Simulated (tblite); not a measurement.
# C3H5ClF2Si (SMILES C=CC[Si](F)(F)Cl): IPEA1-xTB

Aim: the solvation energy at fixed shape (GBSA, chcl3) of C3H5ClF2Si at IPEA1-xTB, from 2 runs. Input form: a Python script.

The calculation is run with tblite 0.8.0.

12 further runs of the same task are left out: 2 that didn't finish, 10 set aside as unsound or not needed.

### Step 1. Starting point

C3H5ClF2Si has 12 atoms, charge 0, and is taken as a singlet. As SMILES, `C=CC[Si](F)(F)Cl`. The shape comes from a force field and isn't a relaxed structure. This is one conformer, not always the lowest.

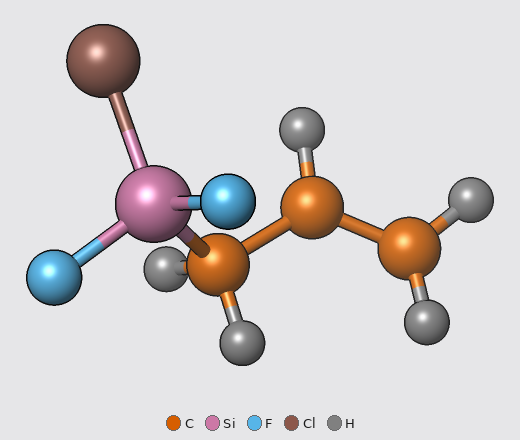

Viewed from a chosen angle; carbon orange, silicon pink, fluorine blue, chlorine brown, hydrogen grey.

### Step 2. The response to a field at IPEA1-xTB

File script.py:

```python
import json
import numpy as np
from tblite.interface import Calculator
from tblite.library import ffi

symbols = ["C", "C", "C", "Si", "F", "F", "Cl", "H", "H", "H", "H", "H"]
numbers = np.array([6, 6, 6, 14, 9, 9, 17, 1, 1, 1, 1, 1])
positions = np.array([  # bohr
    [2.524674, -1.336036, 3.014302],
    [1.933190, -0.156091, 0.764583],
    [-0.218263, -0.962249, -1.013838],
    [-2.514092, 1.455656, -1.720785],
    [-4.640222, 0.200500, -3.680053],
    [-4.093525, 2.250664, 0.830346],
    [-1.019696, 4.580318, -3.327808],
    [4.059699, -0.564650, 4.151917],
    [1.325832, -2.788102, 3.783799],
    [3.153575, 1.401610, 0.192374],
    [-1.116639, -2.648073, -0.188595],
    [0.750788, -1.538237, -2.742182],
])

def dipole(field):
    calc = Calculator("IPEA1-xTB", numbers, positions, charge=0, uhf=0)
    calc.set("verbosity", 0)
    calc.set("accuracy", 0.01)
    calc.add("electric-field", ffi.new("double[3]", list(field)))
    return calc.singlepoint()

F = 0.001  # field step, atomic units
wfn = dipole([0.0, 0.0, 0.0])
alpha = np.array([(dipole(F * v).get('dipole') - dipole(-F * v).get('dipole')) / (2 * F) for v in np.eye(3)])
print(f"E = {wfn.get('energy'):.8f} Eh")
print("polarizability tensor (bohr^3)")
for row in alpha:
    print("".join(f"{v:12.4f}" for v in row))
w = np.linalg.eigvalsh((alpha + alpha.T) / 2)
print("principal values", np.round(w, 3), " isotropic %.3f" % w.mean())
out = {k: np.asarray(wfn.get(k)).tolist() for k in ("energy", "gradient", "charges", "dipole", "orbital-energies", "orbital-occupations")}
out.update(symbols=symbols, positions=(positions * 0.529177210903).tolist(), alpha=alpha.tolist())
json.dump(out, open("results.json", "w"))
```

Run with:

```bash
python script.py
```

Output:

```text
E = -27.31889847 Eh
polarizability tensor (bohr^3)
     56.1023      1.5098      8.1614
      1.5099     57.9939    -10.2409
      8.1614    -10.2409     65.4113
principal values [46.557 58.368 74.583]  isotropic 59.836
```

Run time: 0.3 s. Hardware: 1 thread of Arm Neoverse N1, shared host.

### Step 3. The polarisability at IPEA1-xTB (GBSA chcl3)

File calc.py:

```python
import json
import numpy as np
from tblite.interface import Calculator
from tblite.library import ffi
from tblite.interface import symbols_to_numbers

geometry = """
C      1.336000    -0.707000     1.595100
C      1.023000    -0.082600     0.404600
C     -0.115500    -0.509200    -0.536500
Si    -1.330400     0.770300    -0.910600
F     -2.455500     0.106100    -1.947400
F     -2.166200     1.191000     0.439400
Cl    -0.539600     2.423800    -1.761000
H      2.148300    -0.298800     2.197100
H      0.701600    -1.475400     2.002300
H      1.668800     0.741700     0.101800
H     -0.590900    -1.401300    -0.099800
H      0.397300    -0.814000    -1.451100
"""
lines = [l.split() for l in geometry.strip().splitlines()]
symbols = [l[0] for l in lines]
numbers = np.array(symbols_to_numbers(symbols))
positions = np.array([l[1:4] for l in lines], float) / 0.529177210903

def dipole(field):
    calc = Calculator("IPEA1-xTB", numbers, positions, charge=0, uhf=0)
    calc.set("verbosity", 0)
    calc.set("accuracy", 0.01)
    calc.add("gbsa-solvation", "chcl3")
    calc.add("electric-field", ffi.new("double[3]", list(field)))
    return calc.singlepoint()

F = 0.002  # field step, atomic units
sp = dipole([0.0, 0.0, 0.0])
alpha = np.array([(dipole(F * v).get('dipole') - dipole(-F * v).get('dipole')) / (2 * F) for v in np.eye(3)])
print(f"E = {sp.get('energy'):.8f} Eh")
print("polarizability tensor (bohr^3)")
for row in alpha:
    print("".join(f"{v:12.4f}" for v in row))
w = np.linalg.eigvalsh((alpha + alpha.T) / 2)
print("principal values", np.round(w, 3), " isotropic %.3f" % w.mean())
out = {k: np.asarray(sp.get(k)).tolist() for k in ("energy", "gradient", "charges", "dipole", "orbital-energies", "orbital-occupations")}
out.update(symbols=symbols, positions=(positions * 0.529177210903).tolist(), alpha=alpha.tolist())
json.dump(out, open("results.json", "w"))
```

Run with:

```bash
python calc.py
```

Output:

```text
E = -27.32649195 Eh
polarizability tensor (bohr^3)
     58.6926      1.6557      9.5225
      1.6565     61.4441    -12.2626
      9.5227    -12.2629     69.6489
principal values [47.633 61.427 80.725]  isotropic 63.262
```

It took 0.3 s on 1 thread of Arm Neoverse N1, shared host.

### Step 4. Summary of results

Level: IPEA1-xTB.

```
                                        quantity         value
                         gas phase: total energy  -27.31890 Eh
                        gas phase: dipole moment        2.90 D
                          gas phase: HOMO energy     -11.12 eV
                          gas phase: LUMO energy      -5.55 eV
                        gas phase: HOMO–LUMO gap       5.57 eV
             gas phase: largest force on an atom    4.101 eV/Å
           gas phase: mean static polarisability    59.8 bohr³
                       GBSA, chcl3: total energy  -27.32649 Eh
                      GBSA, chcl3: dipole moment        3.07 D
                        GBSA, chcl3: HOMO energy     -11.00 eV
                        GBSA, chcl3: LUMO energy      -5.41 eV
                      GBSA, chcl3: HOMO–LUMO gap       5.59 eV
           GBSA, chcl3: largest force on an atom    3.943 eV/Å
         GBSA, chcl3: mean static polarisability    63.3 bohr³
energy change from gas to solvent at fixed shape     -0.207 eV
```

What this shows: The solvent model (GBSA, chcl3) lowers the energy by 0.21 eV (−19.9 kJ/mol) at the same shape. The largest force (GBSA, chcl3) is 3.94 eV/Å: the shape isn't a stationary point for this species at this level. The largest force (gas phase) is 4.10 eV/Å: the shape isn't a stationary point for this species at this level. Mulliken charges (gas phase) run from -0.20 on F5 to +0.46 on Si4. Mulliken charges (GBSA, chcl3) run from -0.22 on F5 to +0.45 on Si4.
